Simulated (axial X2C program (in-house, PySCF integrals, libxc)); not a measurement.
**Relativistic diatomic calculation for DbN⁺**

- system: DbN⁺, single determinant with M_S = 1/2 and |Λ| = 0.
- method: BP86, spin-free X2C-1e, Db dyall-v3z, N dyall-v3z (cores contracted) (axial X2C program (in-house, PySCF integrals, libxc))

Input:
```
{"zs": [105, 7], "q": 1, "bas": ["dyall-v3z", "dyall-v3z"], "levels": ["PBE0", "HF", "PBE", "BP86"], "cc": false, "r0": 1.96, "npts": 10, "nst": 2, "ntry": 6}
```

The line is the task of a batch: nuclear charges, charge, bases, the levels to run, a first guess of the distance and further settings. This report covers BP86 without spin-orbit coupling. The log is that of the reference distance 1.738 Å.

Hardware: 1 thread of Arm Neoverse N1, 54 GiB of memory available, shared host.

Launched within a batch (the task file carries these settings):
```bash
python <driver script> task.json out
```

The program's output:
```
spin-free X2C-1e  BP86
basis functions 245  fitting functions 1203  grid points 5073
iter        total energy     max residual
   1     -39581.530556203     8.69e-01
   2     -39581.530811255     3.12e-02
   3     -39581.335641385     1.69e-01
   4     -39581.537740222     8.02e-03
   5     -39581.538577182     7.10e-03
   6     -39581.538905655     1.89e-03
   7     -39581.538933487     9.74e-04
   8     -39581.538938433     2.20e-04
   9     -39581.538939161     3.20e-05
  10     -39581.538939192     8.88e-06
  11     -39581.538939195     4.01e-06
  12     -39581.538939195     8.34e-07
converged
one-electron -53860.81960493  Coulomb 14695.90765811  exact exchange 0.00000000  xc functional -640.41597398  nuclear repulsion 223.78898160
```

The points of the curve:

```
R (Å)    E (hartree)  dipole (D; origin at the first atom, positive when the second is positive)  highest filled (eV)  lowest empty (eV)
1.634  −39581.518816                                                                       −3.24               −12.82             −12.11
1.686  −39581.532363                                                                       −3.19               −12.93             −12.18
1.738  −39581.538939                                                                       −3.12               −13.06             −12.23
1.799  −39581.539555                                                                       −3.05               −13.20             −12.25
1.860  −39581.534249                                                                       −2.98               −13.21             −12.25
1.938  −39581.521191                                                                       −2.89               −13.02             −12.23
```

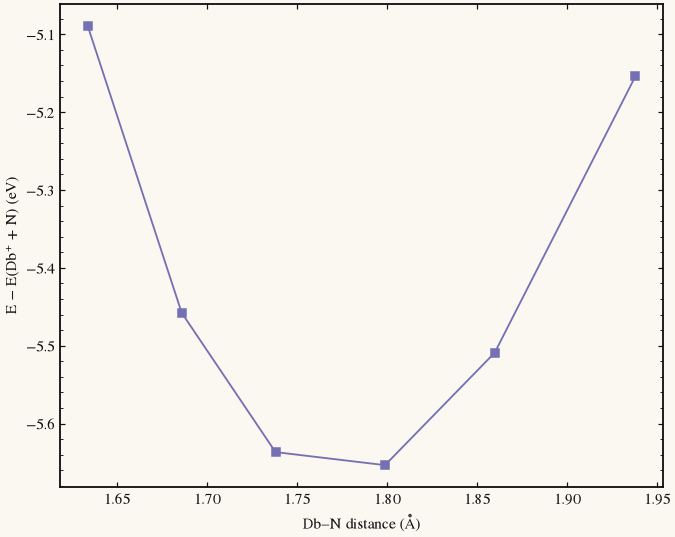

Energy at 6 bond lengths, for one set of occupations held fixed; the line joins the points. A polynomial of degree 4 through 6 points gives rₑ = 1.773 Å, ωₑ = 996.6 cm⁻¹, ωₑxₑ = 3.4 cm⁻¹ and Bₑ = 0.4028 cm⁻¹. The minimum lies 5.67 eV below Db⁺ + N, each computed as one determinant at the same level.

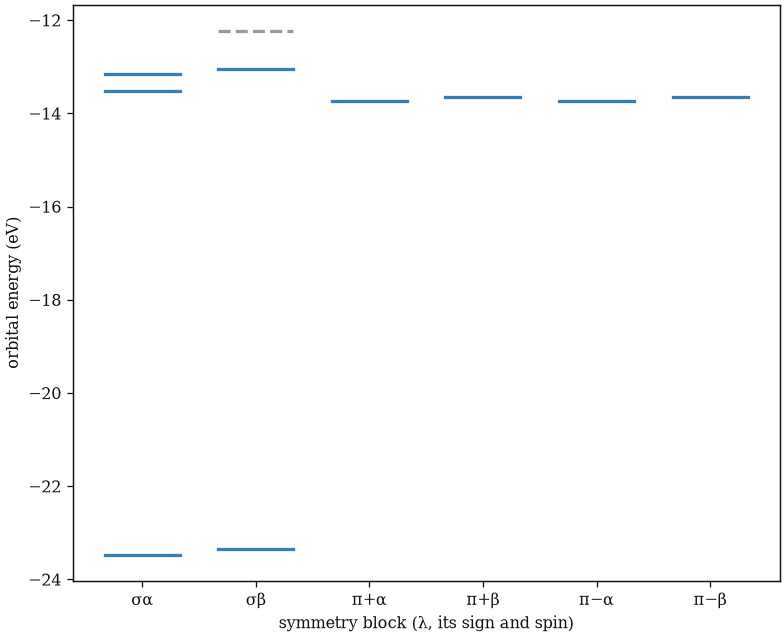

Orbital energies near the frontier at 1.74 Å, filled (solid) and empty (dashed); a label such as π−α means λ = −1 and α spin. The highest filled orbital (σβ; 55 % N p, 18 % Db s) lies at −13.06 eV, the lowest empty one (σβ; 49 % Db s, 37 % Db d) at −12.23 eV.

Summary:

```
                    quantity                 value
                     outcome             converged
              bond length rₑ               1.773 Å
                          ωₑ            996.6 cm⁻¹
       energy at the minimum  −39581.54011 hartree
   depth below the fragments               5.67 eV
largest ⟨S²⟩ along the curve                  0.76
                   wall time                 5.7 s
                 peak memory              0.47 GiB
```

Remarks:

To bear in mind: 6 of the 10 points asked for were kept.
